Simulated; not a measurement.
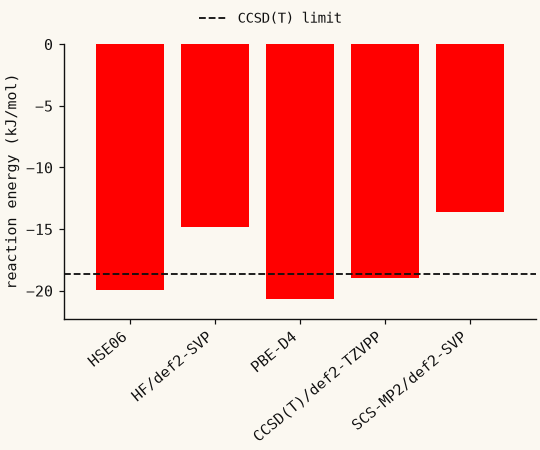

Electronic reaction energy of InSiH₃OClF ([F][In]([Cl])[O][SiH3]) + CH₆GeS ([CH3][GeH2][SH]) → InSiH₄SOF ([F][In]([SH])[O][SiH3]) + CH₅ClGe ([CH3][GeH2][Cl]) (SMILES in brackets) at several levels (functionals in def2-TZVPP unless a basis is named), isolated molecules at PBE0-D4 triple-zeta geometries, minima by their frequencies, no zero-point or thermal terms. The line is frozen-core CCSD(T) at the basis limit (MP2 extrapolated from triple and quadruple zeta, plus CCSD(T) less MP2 in a smaller set). No dispersion term is added to HSE06. The distance of HF/def2-SVP, CCSD(T)/def2-TZVPP and SCS-MP2/def2-SVP to the limit includes basis error. Core potentials past Kr.

Question: Which level comes closest to the line (CCSD(T) limit), and which misses most?

Answer: Closest CCSD(T)/def2-TZVPP (−19.0 kJ/mol), against −18.7 kJ/mol; farthest SCS-MP2/def2-SVP (−13.6 kJ/mol).

Question: What range do the values span, the line included?

Answer: From −20.6 kJ/mol (PBE-D4) to −13.6 kJ/mol (SCS-MP2/def2-SVP).

Caveats: no scalar relativity up to krypton; outer-core shells are correlated without core-valence functions, which makes the correlated values less sure; spin-orbit coupling is left out, and with In it can shift these values; one conformer of each flexible molecule.
